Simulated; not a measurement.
## Molecular dynamics of Li2H2S

The run: molecular dynamics of Li2H2S (defect cell, 5 atoms in the cell). Method and program: DFT, PBE, plane waves, PAW.

The structure is a cell with a generated defect.

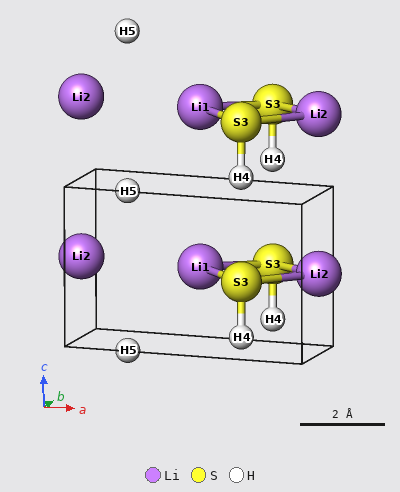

The input geometry (ball-and-stick view of the cell of the calculation, repeated 1 × 1 × 2, seen slightly off an axis; atoms are numbered from 1 in the order of the input).

The input:
```yaml
crystal:
  lattice:
    - [-5.824268, -0.079703, -0.129406]
    - [0.021589, -2.7961, 2.770794]
    - [0.094321, 2.743315, 2.717017]
  atoms:
    - { symbol: Li, position: [0.505603, 0.503608, 0.499995] }
    - { symbol: Li, position: [0.002478, 0.520674, 0.507616] }
    - { symbol: S, position: [0.744628, 0.006909, 0.486046] }
    - { symbol: H, position: [0.747419, 0.977726, 0.144734] }
    - { symbol: H, position: [0.249516, 0.125064, 0.989678] }
kpoints:
  mp_grid: { grid: [3, 4, 4] }
magnetization:
  spin_polarized: false
scf:
  occupations: { method: fermi_dirac, width: 0.3 }
  n_extra_bands: 0
  max_iter: 60
hamiltonian:
  pseudopotentials: { kind: paw }
  xc: pbe
basis:
  ecutwfc: 420
md:
  timestep: 0.25
  n_steps: 8
  ensemble: nvt_langevin
  temperature: 2000.0
  initial_velocities: maxwell_boltzmann
  seed: 941815
```

Run as:
```bash
dft run input.yaml --threads 2 --pin off --max-ram 2560MiB --backend cpu --events-out ev --progress --plain --runs-dir out
```

Log:
```
Error: inconsistent input (scf.n_extra_bands, scf.occupations.method): n_bands = 7 leaves no empty band above the 7 bands per channel that the deck's 14 electrons occupy, and the occupations search for the Fermi level (a smearing at a finite width, or tetrahedra): a level found among occupied bands alone can fill a metal as an insulator; raise scf.n_extra_bands until at least 8 bands are solved (omitted, it auto-derives to 13) (see scf.n_extra_bands in the input reference)
```

Outcome:

```json
{"quantity": "outcome", "value": "refused by the program"}
{"quantity": "hardware", "value": "2 threads of Arm Neoverse V2, 24 GiB of memory available, shared host"}
```

What went wrong:

This input holds a deliberate fault: too few bands (`scf.n_extra_bands` and `scf.occupations`). Smearing needs empty bands above the Fermi level. The program refused the input: “inconsistent input (scf.n_extra_bands, scf.occupations.method): n_bands = 7 leaves no empty band above the 7 bands per channel that the deck's 14 electrons occupy, and the occupations search for the Fermi level (a smearing at a finite width, or tetrahedra): a level found among occupied bands alone can fill a metal as an insulator …”

Time and hardware: the run behind this (5 atoms in its input) lasted 0.03 s of wall time on 2 threads of Arm Neoverse V2. The machine was shared, so the time is rough. The program was a development build.
